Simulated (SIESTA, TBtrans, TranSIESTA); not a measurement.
# Green-function transport: 11 atomic layers of InP(001), P-terminated, between Ag(100) leads (relaxed at zero bias, lead layers held)

A study of how the conductance of 11 atomic layers of InP(001), P-terminated, between Ag(100) leads (relaxed at zero bias, lead layers held) changes with the level of theory. The current runs along the third cell vector; the first and last atoms are layers of the leads.

Program: SIESTA 5.4.2, TranSIESTA 5.4.2 and TBtrans 5.4.2. Level of theory: PBE, numerical atomic orbitals (DZP), PseudoDojo norm-conserving files converted to PSML; other levels are named step by step, in the first sound run; inputs show where later runs differ. Results are calculated unless marked as measured.

## Step 1: Set-up

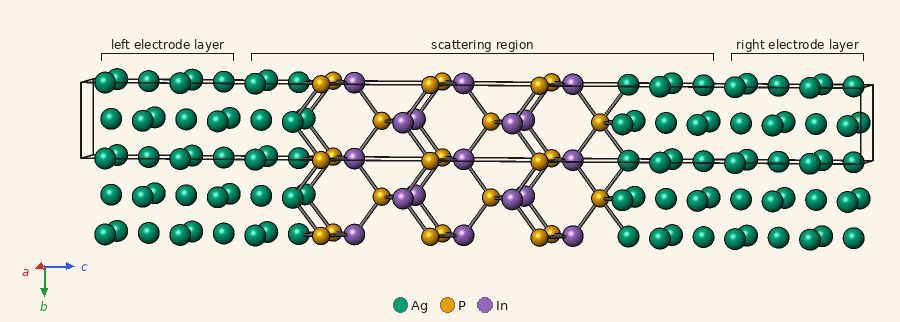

Start, viewed from the side, with the c axis across the page; silver teal, phosphorus orange, indium purple. 1×2×1 cells are drawn. Some periodic images of atoms are drawn too.

The cell holds 37 atoms: 26 Ag, 6 P and 5 In. Cell: a = 4.150 Å, b = 4.150 Å, c = 43.138 Å, α = 90.0°, β = 90.0°, γ = 90.0°. Regions: left electrode layer, 8 atoms (8 Ag); scattering region, 21 atoms (10 Ag, 6 P and 5 In); right electrode layer, 8 atoms (8 Ag). The structure's axis is c.

## Step 2: Relaxing the channel

Contact distances set the coupling to the leads, so they are relaxed before any transport step; the lead layers are held so that they stay copies of the electrode cell.

Input file RELAX.fdf:

```
SystemLabel RELAX
NumberOfAtoms 37
NumberOfSpecies 3
%block ChemicalSpeciesLabel
  1 47 Ag
  2 15 P
  3 49 In
%endblock ChemicalSpeciesLabel
LatticeConstant 1.0 Ang
%block LatticeVectors
  4.150000 0.000000 0.000000
  0.000000 4.150000 0.000000
  0.000000 0.000000 43.138070
%endblock LatticeVectors
AtomicCoordinatesFormat Ang
%block AtomicCoordinatesAndAtomicSpecies
  0.000000 0.000000 1.037500 1
  2.075000 2.075000 1.037500 1
  2.075000 0.000000 3.112500 1
  0.000000 2.075000 3.112500 1
  0.000000 0.000000 5.187500 1
  2.075000 2.075000 5.187500 1
  2.075000 0.000000 7.262500 1
  0.000000 2.075000 7.262500 1
  0.000000 0.000000 9.337500 1
  2.075000 2.075000 9.337500 1
  2.075000 0.000000 11.412500 1
  0.000000 2.075000 11.412500 1
  0.000000 0.000000 12.979145 2
  2.075000 0.000000 14.489623 3
  2.075000 2.075000 16.000101 2
  0.000000 2.075000 17.510579 3
  0.000000 0.000000 19.021057 2
  2.075000 0.000000 20.531535 3
  2.075000 2.075000 22.042013 2
  0.000000 2.075000 23.552491 3
  0.000000 0.000000 25.062969 2
  2.075000 0.000000 26.573447 3
  2.075000 2.075000 28.083925 2
  2.075000 0.000000 29.650570 1
  0.000000 2.075000 29.650570 1
  0.000000 0.000000 31.725570 1
  2.075000 2.075000 31.725570 1
  2.075000 0.000000 33.800570 1
  0.000000 2.075000 33.800570 1
  0.000000 0.000000 35.875570 1
  2.075000 2.075000 35.875570 1
  2.075000 0.000000 37.950570 1
  0.000000 2.075000 37.950570 1
  0.000000 0.000000 40.025570 1
  2.075000 2.075000 40.025570 1
  2.075000 0.000000 42.100570 1
  0.000000 2.075000 42.100570 1
%endblock AtomicCoordinatesAndAtomicSpecies
XC.Functional GGA
XC.Authors PBE
PAO.BasisSize DZP
PAO.EnergyShift 0.01 Ry
PAO.SplitNorm 0.15
Mesh.Cutoff 250 Ry
ElectronicTemperature 800 K
Spin non-polarized
MaxSCFIterations 70
SCF.MustConverge true
SCF.DM.Tolerance 0.001
SCF.H.Tolerance 0.01 eV
SCF.Mixer.Method Pulay
SCF.Mixer.Weight 0.05
SCF.Mixer.History 10
WriteMullikenPop 1
%block kgrid.MonkhorstPack
  4 0 0 0.0
  0 4 0 0.0
  0 0 1 0.0
%endblock kgrid.MonkhorstPack
Diag.ParallelOverK true
MD.TypeOfRun Broyden
MD.Steps 16
MD.MaxForceTol 0.08 eV/Ang
MD.MaxDispl 0.15 Ang
Geometry.Must.Converge false
WriteForces true
WriteMDXmol true
%block Geometry.Constraints
  atom [1 -- 8]
  atom [30 -- 37]
%endblock Geometry.Constraints
```

The run is started by

```
$ OMP_NUM_THREADS=1 mpirun -n 4 siesta RELAX.fdf > relax.out
```

The log of the run:

```text
[set-up: chosen lines alone; mixer, timer, moment and ruler lines and repeats of a warning are left out throughout]
                           *  WELCOME TO SIESTA  *
reinit: Reading from file RELAX.fdf
reinit: System Label: RELAX
Semicore shell(s) with  8 electrons included in the valence for Ag
Semicore shell(s) with 10 electrons included in the valence for In
%block PAO.Basis                 # Define Basis set
# WARNING: This information might be incomplete!
Ag                    5                    # Species label, number of l-shells
 n=4   0   1                         # n, l, Nzeta
   2.481
   1.000
 n=5   0   2                         # n, l, Nzeta
   6.899      5.057
   1.000      1.000
 n=4   1   1                         # n, l, Nzeta
   2.799
   1.000
 n=5   1   1                         # n, l, Nzeta
   6.899
   1.000
 n=4   2   2                         # n, l, Nzeta
   4.369      2.859
   1.000      1.000
P                     2                    # Species label, number of l-shells
 n=3   0   2                         # n, l, Nzeta
   4.859      3.414
   1.000      1.000
 n=3   1   2 P   1                   # n, l, Nzeta, Polarization, NzetaPol
   6.081      4.321
   1.000      1.000
In                    4                    # Species label, number of l-shells
 n=5   0   2                         # n, l, Nzeta
   6.130      4.466
   1.000      1.000
 n=5   1   2                         # n, l, Nzeta
   8.345      6.217
   1.000      1.000
 n=4   2   1                         # n, l, Nzeta
   3.597
   1.000
 n=5   2   1                         # n, l, Nzeta
   8.345
   1.000
%endblock PAO.Basis
siesta: System type = bulk
initatomlists: Number of atoms, orbitals, and projectors:     37   662   666
redata: Spin configuration                          = none
redata: Mesh Cutoff                                 =   250.0000 Ry
redata: Max. number of SCF Iter                     =       70
Total number of electrons:   589.000000
siesta: k-grid: Number of k-points = 11
  [ 1 -- 8 ]
  [ 30 -- 37 ]
                        Begin Broyden opt. move =      0
Attempting to read DM from file... Failed...
InitMesh: MESH = 40 x 40 x 432 = 691200
InitMesh: Mesh cutoff (required, used) =   250.000   256.759 Ry
[...]
iscf     Eharris(eV)        E_KS(eV)     FreeEng(eV)     dDmax    Ef(eV) dHmax(eV)
   scf:    1  -114470.204128  -118043.568376  -118043.869037  1.266998 -1.242735281.104175
   scf:    2    34854.527870   -73475.325547   -73475.767183  9.735027 -1.600637**********
   scf:    3  -117014.899411  -119609.649337  -119609.873948  9.945144 -1.937164 83.812276
   scf:    4  -119777.612937  -119738.013634  -119738.166430  0.127060 -2.003539 18.967419
   scf:    5  -119797.482887  -119771.778204  -119771.925875  0.202912 -2.164289 12.226006
   scf:    6  -119806.104819  -119791.853568  -119792.001000  0.197580 -2.318925 16.831703
   scf:    7  -119811.827536  -119803.470090  -119803.610454  0.126319 -2.405426  7.378081
   scf:    8  -119804.416968  -119809.574088  -119809.715419  0.255555 -2.618649 10.994564
   scf:    9  -119812.339986  -119811.095732  -119811.236185  0.011663 -2.630762  7.934354
   scf:   10  -119813.095701  -119812.295931  -119812.437006  0.013863 -2.651429  3.890247
   scf:   11  -119811.096325  -119812.362155  -119812.510145  0.019805 -2.715478  3.816105
   scf:   12  -119812.493529  -119812.685150  -119812.829704  0.010832 -2.711346  1.048681
[... 42 or more further cycles, with the geometry moves between them ...]
   scf:    9  -119812.878074  -119812.878103  -119813.016550  0.000657 -2.746153  0.029228
   scf:   10  -119812.877951  -119812.878134  -119813.016530  0.000797 -2.746217  0.060068
   scf:   11  -119812.878240  -119812.878211  -119813.016636  0.000197 -2.746279  0.023506
   scf:   12  -119812.878243  -119812.878244  -119813.016666  0.000375 -2.746325  0.008940
SCF Convergence by DM+H criterion
max |DM_out - DM_in|         :     0.0003752361
max |H_out - H_in|      (eV) :     0.0089396367
SCF cycle converged after 12 iterations
[...]
siesta: E_KS(eV) =          -119812.8782
[...]
Max    0.091484    constrained
[...]
Begin Broyden opt. move =      4
[...]
InitMesh: MESH = 40 x 40 x 432 = 691200
InitMesh: Mesh cutoff (required, used) =   250.000   256.759 Ry
[...]
iscf     Eharris(eV)        E_KS(eV)     FreeEng(eV)     dDmax    Ef(eV) dHmax(eV)
   scf:    1  -119812.783539  -119812.839882  -119812.978239  0.020274 -2.749072  1.305846
   scf:    2  -119114.548230  -119580.982186  -119581.157308  0.276980 -2.377126111.433774
   scf:    3  -119815.072350  -119812.876688  -119813.015183  0.275574 -2.746948  0.297281
   scf:    4  -119812.875999  -119812.877299  -119813.015802  0.000683 -2.746819  0.247031
   scf:    5  -119812.878307  -119812.878172  -119813.016685  0.000707 -2.746475  0.065058
   scf:    6  -119812.878357  -119812.878283  -119813.016800  0.000281 -2.746274  0.034423
   scf:    7  -119812.878372  -119812.878342  -119813.016867  0.000333 -2.746101  0.017228
   scf:    8  -119812.878349  -119812.878353  -119813.016889  0.000245 -2.746171  0.009091
SCF Convergence by DM+H criterion
max |DM_out - DM_in|         :     0.0002453292
max |H_out - H_in|      (eV) :     0.0090908920
SCF cycle converged after 8 iterations
[...]
siesta: E_KS(eV) =          -119812.8784
[...]
Max    0.077532    constrained
[...]
outcoor: Relaxed atomic coordinates (Ang):
[...]
siesta: Final energy (eV):
siesta:  Band Struct. =  -17241.708049
siesta:       Kinetic =   43559.769124
siesta:       Hartree =  327343.158025
siesta:         Edftu =       0.000000
siesta:       Eso     =       0.000000
siesta:    Ext. field =       0.000000
siesta:         Exch. =  -18341.399110
siesta:         Corr. =   -1095.958072
siesta:     Bulk bias =       0.000000
siesta:   Exch.-corr. =  -19437.357182
siesta:  Ion-electron = -699843.879655
siesta:       Ion-ion =  228565.431334
siesta:       Ekinion =       0.000000
siesta: D3 dispersion =       0.000000
siesta:         Total = -119812.878353
siesta:         Fermi =      -2.746171
[...]
WARNING: BASIS_ENTHALPY and BASIS_HARRIS_ENTHALPY files are deprecated. They will be removed in future releases.
[...]
Job completed
Job completed
```

The job ended after 5 min (4 MPI ranks of Arm Neoverse V2, shared host; peak memory 1.4 GiB).

Step by step:

```csv
step,energy less that of the first step (eV)
1,0.0000
2,-0.0283
3,-0.0951
4,-0.1488
```

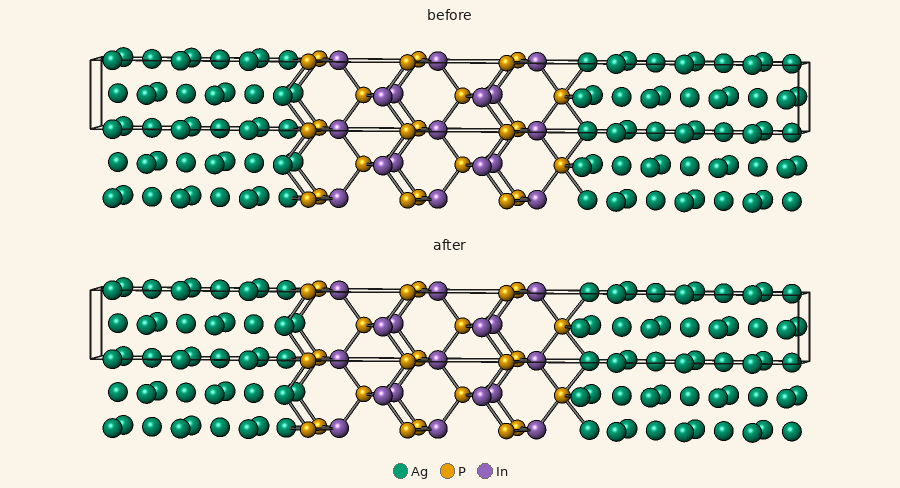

The structure before and after the relaxation, drawn at the same scale.

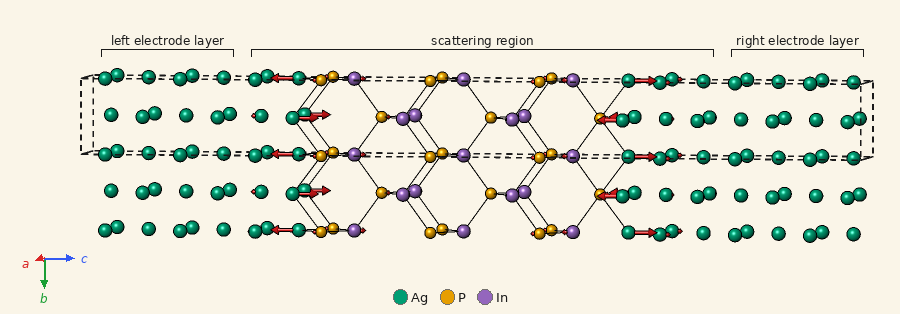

Displacements in the relaxation, exaggerated; the longest in the cell stands for 0.12 Å. 1×2×1 cells are drawn. Some periodic images of atoms are drawn too.

The atoms that moved most (Å):

```csv
atom,dx,dy,dz,length
Ag24,0.000,0.000,0.119,0.119
Ag11,0.000,0.000,-0.118,0.118
Ag12,0.000,0.000,0.105,0.105
Ag25,0.000,0.000,-0.103,0.103
In14,0.000,0.000,0.032,0.032
In22,0.000,0.000,-0.031,0.031
Ag26,0.000,0.000,0.026,0.026
Ag10,0.000,0.000,-0.024,0.024
```

The relaxed structure:

```cif
data_structure
_symmetry_space_group_name_H-M 'P 1'
_symmetry_Int_Tables_number 1
_cell_length_a 4.1500
_cell_length_b 4.1500
_cell_length_c 43.1381
_cell_angle_alpha 90.000
_cell_angle_beta 90.000
_cell_angle_gamma 90.000
_cell_volume 742.95
loop_
_atom_site_label
_atom_site_type_symbol
_atom_site_fract_x
_atom_site_fract_y
_atom_site_fract_z
_atom_site_occupancy
Ag1 Ag 0.00000 0.00000 0.02405 1
Ag2 Ag 0.50000 0.50000 0.02405 1
Ag3 Ag 0.50000 0.00000 0.07215 1
Ag4 Ag 0.00000 0.50000 0.07215 1
Ag5 Ag 0.00000 0.00000 0.12025 1
Ag6 Ag 0.50000 0.50000 0.12025 1
Ag7 Ag 0.50000 0.00000 0.16835 1
Ag8 Ag 0.00000 0.50000 0.16835 1
Ag9 Ag 0.00000 0.00000 0.21622 1
Ag10 Ag 0.50000 0.50000 0.21590 1
Ag11 Ag 0.50000 0.00000 0.26182 1
Ag12 Ag 0.00000 0.50000 0.26700 1
P13 P 0.00000 0.00000 0.30035 1
In14 In 0.50000 0.00000 0.33662 1
P15 P 0.50000 0.50000 0.37143 1
In16 In 0.00000 0.50000 0.40612 1
P17 P 0.00000 0.00000 0.44096 1
In18 In 0.50000 0.00000 0.47595 1
P19 P 0.50000 0.50000 0.51095 1
In20 In 0.00000 0.50000 0.54578 1
P21 P 0.00000 0.00000 0.58047 1
In22 In 0.50000 0.00000 0.61529 1
P23 P 0.50000 0.50000 0.65157 1
Ag24 Ag 0.50000 0.00000 0.69011 1
Ag25 Ag 0.00000 0.50000 0.68494 1
Ag26 Ag 0.00000 0.00000 0.73606 1
Ag27 Ag 0.50000 0.50000 0.73574 1
Ag28 Ag 0.50000 0.00000 0.78369 1
Ag29 Ag 0.00000 0.50000 0.78376 1
Ag30 Ag 0.00000 0.00000 0.83165 1
Ag31 Ag 0.50000 0.50000 0.83165 1
Ag32 Ag 0.50000 0.00000 0.87975 1
Ag33 Ag 0.00000 0.50000 0.87975 1
Ag34 Ag 0.00000 0.00000 0.92785 1
Ag35 Ag 0.50000 0.50000 0.92785 1
Ag36 Ag 0.50000 0.00000 0.97595 1
Ag37 Ag 0.00000 0.50000 0.97595 1
```

This step gave:

```yaml
free_energy: -119813.0169 eV
fermi_energy: -2.746 eV
orbitals: 662
largest_force_component_on_a_free_atom: 0.07753 eV/Å
geometry_steps: 5
```

The path lists 4 of the run's 5 geometries; the energy of the last one is missing from the table. From the first geometry to the last the energy changes by -0.149 eV.

## Step 3: The electrode

This step: PBE, numerical atomic orbitals (DZP), PseudoDojo norm-conserving files converted to PSML; periodic bulk run (SIESTA 5.4.2).

System of this step: principal layer of the lead. Symmetry: Fm-3m, No. 225, cubic system. Conventional cell: a = 4.150 Å, b = 4.150 Å, c = 4.150 Å, α = 90.00°, β = 90.00°, γ = 90.00°. Ag has 12 Ag at 2.93 Å nearest.

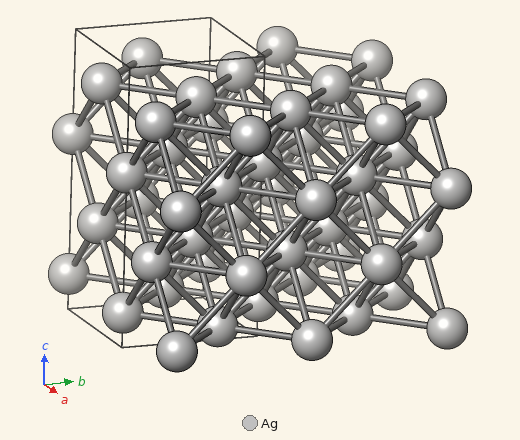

The cell of this step (silver light grey). 2×2×1 cells are drawn. Some periodic images of atoms are drawn too.

The half-infinite leads enter through self-energies, which come from the Hamiltonian of one bulk principal layer. This run also gives the lead's Fermi level, to which the junction is matched.

Input file ELEC.fdf:

```
SystemLabel ELEC
NumberOfAtoms 8
NumberOfSpecies 3
%block ChemicalSpeciesLabel
  1 47 Ag
  2 15 P
  3 49 In
%endblock ChemicalSpeciesLabel
LatticeConstant 1.0 Ang
%block LatticeVectors
  4.150000 0.000000 0.000000
  0.000000 4.150000 0.000000
  0.000000 0.000000 8.300000
%endblock LatticeVectors
AtomicCoordinatesFormat Ang
%block AtomicCoordinatesAndAtomicSpecies
  0.000000 0.000000 1.037500 1
  2.075000 2.075000 1.037500 1
  2.075000 0.000000 3.112500 1
  0.000000 2.075000 3.112500 1
  0.000000 0.000000 5.187500 1
  2.075000 2.075000 5.187500 1
  2.075000 0.000000 7.262500 1
  0.000000 2.075000 7.262500 1
%endblock AtomicCoordinatesAndAtomicSpecies
XC.Functional GGA
XC.Authors PBE
PAO.BasisSize DZP
PAO.EnergyShift 0.01 Ry
PAO.SplitNorm 0.15
Mesh.Cutoff 300 Ry
ElectronicTemperature 300 K
Spin non-polarized
MaxSCFIterations 200
SCF.MustConverge true
SCF.DM.Tolerance 0.0001
SCF.H.Tolerance 0.001 eV
SCF.Mixer.Method Pulay
SCF.Mixer.Weight 0.05
SCF.Mixer.History 10
WriteMullikenPop 1
%block kgrid.MonkhorstPack
  6 0 0 0.0
  0 6 0 0.0
  0 0 12 0.0
%endblock kgrid.MonkhorstPack
Diag.ParallelOverK true
TS.HS.Save true
TS.DE.Save true
```

The run is started by

```
$ OMP_NUM_THREADS=1 mpirun -n 4 siesta ELEC.fdf > dzp.lead.out
```

The log of the run:

```text
[set-up: chosen lines alone; mixer, timer, moment and ruler lines and repeats of a warning are left out throughout]
                           *  WELCOME TO SIESTA  *
reinit: Reading from file ELEC.fdf
reinit: System Label: ELEC
Semicore shell(s) with  8 electrons included in the valence for Ag
Semicore shell(s) with 10 electrons included in the valence for In
%block PAO.Basis                 # Define Basis set
# WARNING: This information might be incomplete!
Ag                    5                    # Species label, number of l-shells
 n=4   0   1                         # n, l, Nzeta
   2.481
   1.000
 n=5   0   2                         # n, l, Nzeta
   6.899      5.057
   1.000      1.000
 n=4   1   1                         # n, l, Nzeta
   2.799
   1.000
 n=5   1   1                         # n, l, Nzeta
   6.899
   1.000
 n=4   2   2                         # n, l, Nzeta
   4.369      2.859
   1.000      1.000
P                     2                    # Species label, number of l-shells
 n=3   0   2                         # n, l, Nzeta
   4.859      3.414
   1.000      1.000
 n=3   1   2 P   1                   # n, l, Nzeta, Polarization, NzetaPol
   6.081      4.321
   1.000      1.000
In                    4                    # Species label, number of l-shells
 n=5   0   2                         # n, l, Nzeta
   6.130      4.466
   1.000      1.000
 n=5   1   2                         # n, l, Nzeta
   8.345      6.217
   1.000      1.000
 n=4   2   1                         # n, l, Nzeta
   3.597
   1.000
 n=5   2   1                         # n, l, Nzeta
   8.345
   1.000
%endblock PAO.Basis
siesta: System type = bulk
initatomlists: Number of atoms, orbitals, and projectors:      8   152   144
redata: Spin configuration                          = none
redata: Mesh Cutoff                                 =   300.0000 Ry
redata: Max. number of SCF Iter                     =      200
Total number of electrons:   152.000000
siesta: k-grid: Number of k-points = 240
Attempting to read DM from file... Failed...
InitMesh: MESH = 48 x 48 x 90 = 207360
InitMesh: Mesh cutoff (required, used) =   300.000   324.961 Ry
[...]
iscf     Eharris(eV)        E_KS(eV)     FreeEng(eV)     dDmax    Ef(eV) dHmax(eV)
   scf:    1   -33626.765966   -33702.367965   -33702.377704  1.337438 -0.231572 13.179161
   scf:    2   -33720.193649   -33711.501987   -33711.512047  0.179377 -0.526206 11.363731
   scf:    3   -33748.043763   -33737.054961   -33737.061455  0.850529 -1.933627  0.555335
   scf:    4   -33736.408120   -33736.864621   -33736.870431  0.087527 -2.103785  1.002022
   scf:    5   -33737.217442   -33737.090571   -33737.097038  0.108393 -2.141066  0.178286
   scf:    6   -33737.091818   -33737.094392   -33737.100808  0.011917 -2.100508  0.074583
   scf:    7   -33737.095800   -33737.095522   -33737.101974  0.007305 -2.106330  0.007786
mix: Pulay -- inversion failed, > SVD [rank/size] 3 / 6
   scf:    8   -33737.095524   -33737.095523   -33737.101975  0.000057 -2.106058  0.007202
   scf:    9   -33737.095532   -33737.095528   -33737.101979  0.000145 -2.106015  0.005878
   scf:   10   -33737.095534   -33737.095531   -33737.101982  0.000119 -2.105980  0.004802
   scf:   11   -33737.095535   -33737.095533   -33737.101983  0.000097 -2.105953  0.003923
   scf:   12   -33737.095536   -33737.095535   -33737.101985  0.000100 -2.105977  0.003268
   scf:   13   -33737.095541   -33737.095539   -33737.101987  0.000335 -2.105829  0.000022
   scf:   14   -33737.095539   -33737.095539   -33737.101987  0.000000 -2.105829  0.000021
SCF Convergence by DM+H criterion
max |DM_out - DM_in|         :     0.0000002941
max |H_out - H_in|      (eV) :     0.0000211428
SCF cycle converged after 14 iterations
[...]
siesta: E_KS(eV) =           -33737.0955
[...]
Max    0.000479    constrained
[...]
siesta: Final energy (eV):
siesta:  Band Struct. =   -4818.943454
siesta:       Kinetic =   11528.622797
siesta:       Hartree =    7948.866836
siesta:         Edftu =       0.000000
siesta:       Eso     =       0.000000
siesta:    Ext. field =       0.000000
siesta:         Exch. =   -4763.548441
siesta:         Corr. =    -275.729129
siesta:     Bulk bias =       0.000000
siesta:   Exch.-corr. =   -5039.277570
siesta:  Ion-electron =  -28027.602796
siesta:       Ion-ion =  -20147.704805
siesta:       Ekinion =       0.000000
siesta: D3 dispersion =       0.000000
siesta:         Total =  -33737.095539
siesta:         Fermi =      -2.105829
[...]
WARNING: BASIS_ENTHALPY and BASIS_HARRIS_ENTHALPY files are deprecated. They will be removed in future releases.
[...]
Mulliken Atomic Populations:
Atom #   charge [q] valence [e]  Species
     1    -0.000000   19.000000  Ag
     2     0.000000   19.000000  Ag
     3    -0.000000   19.000000  Ag
     4     0.000000   19.000000  Ag
     5    -0.000000   19.000000  Ag
     6     0.000000   19.000000  Ag
     7    -0.000000   19.000000  Ag
     8     0.000000   19.000000  Ag
--------------------
 Total    -0.000000
[...]
Job completed
Job completed
```

Wall time 21 s (4 MPI ranks); peak memory 0.83 GiB.

This step gave:

| Item | Value |
| --- | --- |
| free energy | -33737.1020 eV |
| Fermi energy | -2.106 eV |
| orbitals | 152 |
| largest coupling past the next principal layer | 0 eV |

SIESTA lists orbital radii in bohr. The longest on the lead's atoms, 6.90 bohr, is 3.65 Å, so two such orbitals overlap up to 7.30 Å; the nearest atoms of layers two apart are 10.58 Å apart. The projectors of the pseudopotentials let the Hamiltonian reach a little farther than the overlap.

A principal layer may touch only the next one. The stored Hamiltonian has no element past the next layer.

[end of part 1 of 3]

[Logs are printed without paths, hosts, clocks, repeated set-up lines and the standing remarks that a program may print on its own settings, such as how far it seeks lower states.]

[Hosts, paths, dates, database ids (printed as entryN), source tags and the programs' standing remarks are cut or masked in the printed files.]

[The hand estimate by Mott's formula is printed only where it lies within 25 % of the full integral.]
